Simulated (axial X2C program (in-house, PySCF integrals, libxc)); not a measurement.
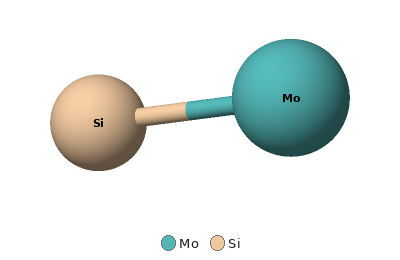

**Figure 1.** The molecule at the reference distance of 2.336 Å.

## Relativistic diatomic calculation, with input and output: MoSi⁻

- system: MoSi⁻, single determinant with M_S = 3/2 and |Λ| = 0.
- method: HF, spin-free X2C-1e, Mo dyall-acv3z, Si dyall-av3z (cores contracted) (axial X2C program (in-house, PySCF integrals, libxc))

Input file:
```
{"zs": [42, 14], "q": -1, "bas": ["dyall-acv3z", "dyall-av3z"], "levels": ["PBE0", "HF", "M06"], "cc": true, "r0": 2.54, "thr": -1.0, "nmax": 90, "npts": 10, "nst": 2, "ntry": 6}
```

The line is the task of a batch: nuclear charges, charge, bases, the levels to run, a first guess of the distance and further settings. This report covers HF without spin-orbit coupling. The log is that of the reference distance 2.336 Å.

Launched within a batch (the task file carries these settings):
```bash
python <driver script> task.json out
```

The program's output:
```
spin-free X2C-1e  HF
basis functions 225  fitting functions 1074  grid points 5081
iter        total energy     max residual
   1      -4335.686444668     2.59e-01
   2      -4335.725316805     9.21e-03
   3      -4335.735108843     6.25e-03
   4      -4335.738634727     3.94e-03
   5      -4335.742106064     2.06e-03
   6      -4335.743172741     1.26e-03
   7      -4335.743489853     8.44e-04
   8      -4335.743720781     5.50e-04
   9      -4335.743841330     3.26e-04
  10      -4335.743902219     1.96e-04
  11      -4335.743913200     5.23e-05
  12      -4335.743913907     2.52e-05
  13      -4335.743913994     9.63e-06
  14      -4335.743914007     4.46e-06
  15      -4335.743914009     1.93e-06
converged
one-electron -6262.96275413  Coulomb 1937.32667482  exact exchange -143.30826279  xc functional 0.00000000  nuclear repulsion 133.20042809
correlated 11  virtual 313  natural virtual 90  E(MP2) -0.207784395  MP2 remainder -0.010171120
iter   CCSD correlation   residual
   1     -0.210651502   1.42e-01
   2     -0.218846366   7.85e-02
   3     -0.223532474   5.12e-02
   4     -0.226647890   3.14e-02
   5     -0.227635334   1.36e-02
   6     -0.227858709   6.76e-03
   7     -0.227960329   3.34e-03
   8     -0.227961431   1.57e-03
   9     -0.227972219   6.36e-04
  10     -0.227976781   2.63e-04
  11     -0.227977591   1.19e-04
  12     -0.227978413   5.86e-05
  13     -0.227978730   3.51e-05
  14     -0.227979621   1.88e-05
  15     -0.227980099   9.56e-06
  16     -0.227980343   4.33e-06
  17     -0.227980354   1.94e-06
(T) -0.014691651295169868  T1 0.0913  D1 0.1759  max T2 0.044
```

The points of the curve:

```
R (Å)   E (hartree)  dipole (D; origin at the first atom, positive when the second is positive)  highest filled (eV)  lowest empty (eV)
2.196  −4335.725052                                                                       −4.78                −1.57               1.96
2.266  −4335.735799                                                                       −4.98                −1.61               1.96
2.336  −4335.743914                                                                       −5.18                −1.66               1.96
2.418  −4335.750812                                                                       −5.43                −1.71               1.96
2.499  −4335.755599                                                                       −5.70                −1.76               1.96
```

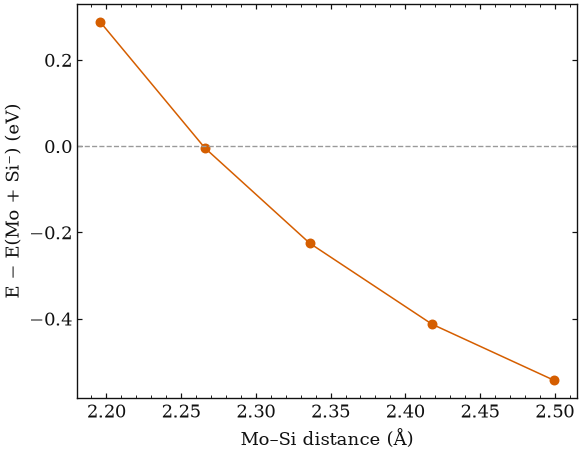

**Figure 2.** Energy at 5 bond lengths, for one set of occupations held fixed; the line joins the points. The lowest point is at 2.50 Å, the end of the range, so no minimum is bracketed. The lowest point lies 0.54 eV below Mo + Si⁻.

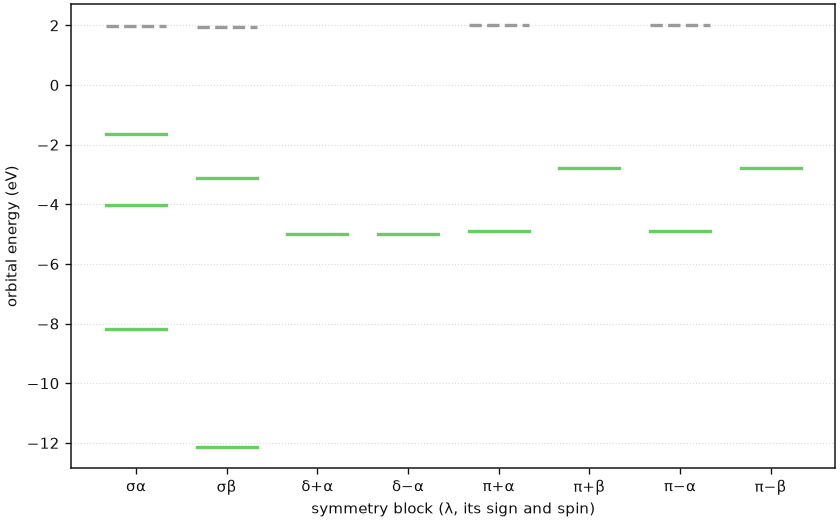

**Figure 3.** Orbital energies near the frontier at 2.34 Å, filled (solid) and empty (dashed); a label such as π−α means λ = −1 and α spin. The highest filled orbital (σα; 40 % Mo s, 34 % Mo p) lies at −1.66 eV, the lowest empty one (σβ; 94 % Mo p, 4 % Mo s) at 1.96 eV.

Summary:

- outcome: converged
- largest ⟨S²⟩ along the curve: 6.29
- hardware: 1 thread of Intel Xeon (Granite Rapids), 360 GiB of memory available, shared host
- wall time: 3.1 s

Notes:

Hartree–Fock lacks correlation, so it usually binds too weakly. ⟨S²⟩ reaches 6.29 where a pure state of this multiplicity has 3.75, so the determinant is spin-contaminated. Limits: 5 of the 10 points asked for were kept.
